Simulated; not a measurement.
# Layer-resolved density of states of 1T-NiI₂ under honeycomb ZnS

The density of states of 1T-NiI₂ under honeycomb ZnS, projected onto the atoms of each layer (PBE+U-D4, 12 × 12 k-points in the plane). Symbols along the top name the layers, the dashed line is the valence edge. The brightest or darkest 1 % of values share one colour.

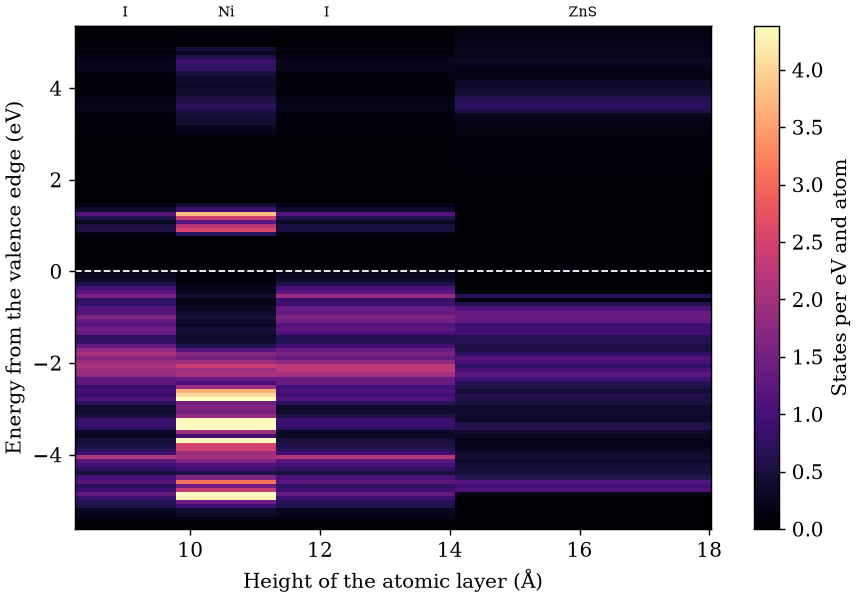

On this mesh of k-points the gap is 0.77 eV, and no layer has states in it. In the top 1 eV of the valence band the I layer at 12.1 Å has the most states per atom (0.96 per eV), in the lowest 1 eV of the conduction band the Ni layer at 10.6 Å (1.29). Spin–orbit coupling is left out. Both sheets share one cell in the plane, so at least one of them is strained.

Unless a measurement is named, the values are calculated.

The run (SCF, bands and DOS, PBE+U-D4, spin-polarised, ZnNiSI2, 5 atoms, k-mesh 12×12×1, cutoff 420 eV) took 59 s on 4 threads of Arm Neoverse V1, shared host.
